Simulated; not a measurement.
**Al$_{2}$ClH$_{5}$O: density, localisation and related maps**

```xyz
9

Al   -0.0381   -0.0867    0.1481
Cl    0.6832    0.5035    2.1108
H     1.0739   -0.1824   -0.9875
H    -1.5245    0.3664   -0.1972
O    -0.2554   -1.9603    0.7140
Al   -0.7787   -3.4189   -0.1272
H    -0.7688   -4.7262    0.7493
H    -1.1677   -3.1746   -1.6276
H     0.0235   -1.9439    1.6483
```

The calculation used an electronic-structure code, RKS r2SCAN-D4/def2-SVP.

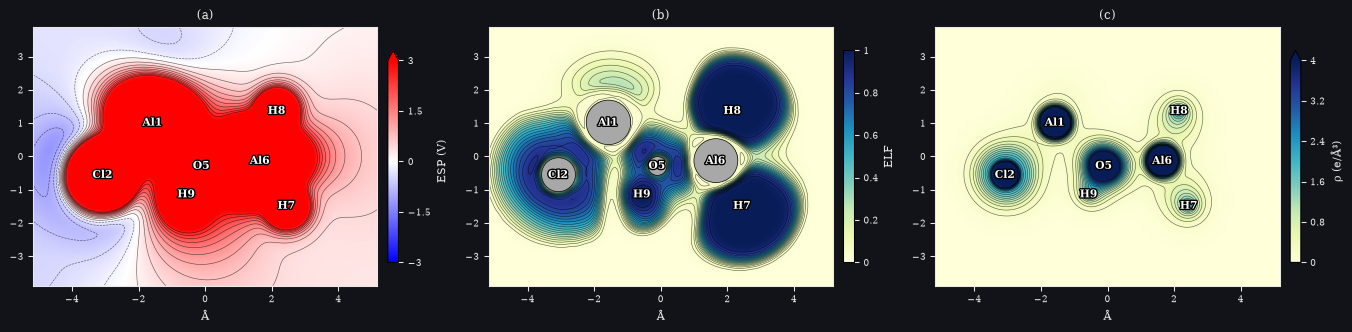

Figure 1. (a) molecular electrostatic potential; (b) electron localisation function; (c) electron density on the plane of atoms Cl2, Al1 and O5. Grey discs cover the atomic cores in the ELF map.

> What do the fields say about this system?

Atoms in the plane: Al, Cl, O and H. Al–O (1.76 Å): the density is about 0.71 e/Å³ at the midpoint; the ELF peaks at about 0.90 in the valence shell of O, 0.6 Å from its nucleus, and is about 0.40 at the midpoint. Al–Cl (2.17 Å): ρ at the midpoint is about 0.61 e/Å³; the ELF peaks at about 0.90 in the valence shell of Cl, 0.9 Å from its nucleus, and is about 0.80 at the midpoint. O–H (0.98 Å): the density is about 3.6 e/Å³ at the midpoint; the ELF climbs to about 1 towards the hydrogen, as it does in any bond to H (a covalent bond by its length). Al–O (1.97 Å): the density is about 0.44 e/Å³ at the midpoint; the ELF peaks at about 0.90 in the valence shell of O, 0.6 Å from its nucleus, and is about 0.45 at the midpoint. Al–H (1.57 Å): ρ is about 0.56 e/Å³ halfway; the ELF climbs to about 1 towards the hydrogen. The ELF also peaks beside Cl2, away from the bonds: lone-pair regions. In this plane, outside the dense part of the molecule, the potential is most negative (−1.2 V) near Cl2.

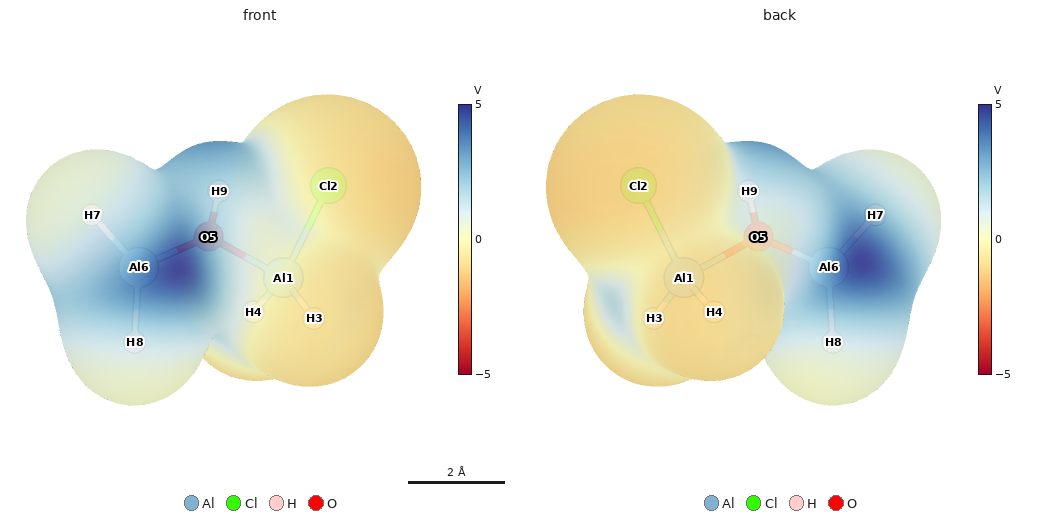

Figure 2. The molecular electrostatic potential painted on the density surface at 0.002 e/bohr³, seen from the front and from behind; red is negative and blue positive.

> Which sites attract a positive test charge, and which a negative one?

A positive charge is drawn to the negative regions and a negative charge to the positive ones. The most negative region (about −1.2 V) lies over Cl2, the most positive (about +4.8 V) over Al6.

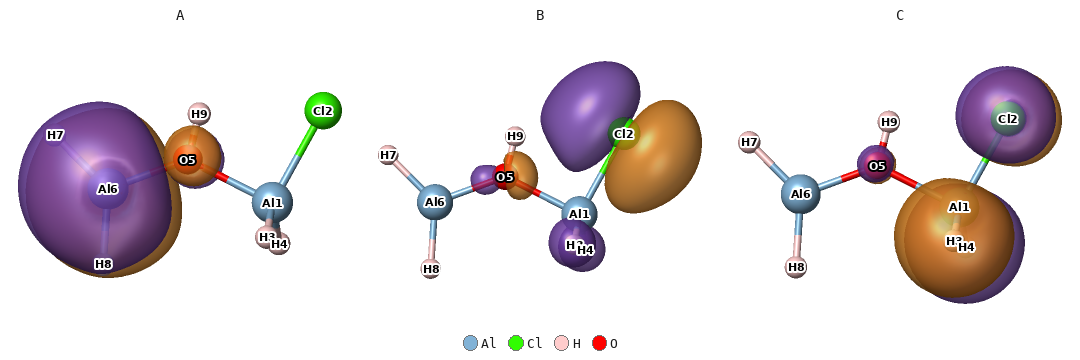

Figure 3. Three frontier orbitals at ±0.08 Å⁻³ᐟ² (orange and purple are the two phases), in no order.

> Order the three orbitals by energy and name them.

B is the HOMO−1 (−7.37 eV). It lies mainly on Cl2 (about 85 %); largely a lone pair of Cl2. C is the HOMO (−6.47 eV). By Hirshfeld shares it lies mainly on Cl2 (about 25 %), H4 (about 25 %), H3 (about 25 %) and Al1 (about 25 %). A is the LUMO (−2.54 eV). It lies mainly on Al6 (about 80 %) and O5 (about 5 %).

> What is the HOMO–LUMO gap?

3.93 eV between the orbital energies.

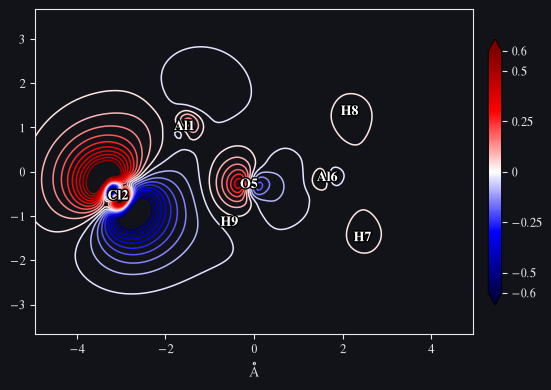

Figure 4. The HOMO−1 on the plane of atoms Cl2, Al1 and O5 (values in Å⁻³ᐟ²; the overall sign is arbitrary).

> What is the character of this orbital?

It lies mainly on Cl2 (about 85 %); largely a lone pair of Cl2. Its energy is −7.37 eV.

Time and hardware: a run of the r2SCAN-D4/def2-SVP relaxation behind this (9 atoms in its input) needed 78 s (wall time) on 2 threads of Arm Neoverse V1, with a peak memory of 0.15 GiB. The command was `dft run input.yaml --threads 2 --pin off --max-ram 3072MiB --backend cpu --events-out ev --progress --plain --runs-dir out`. The host was shared, so the time is rough. The program was a development build.
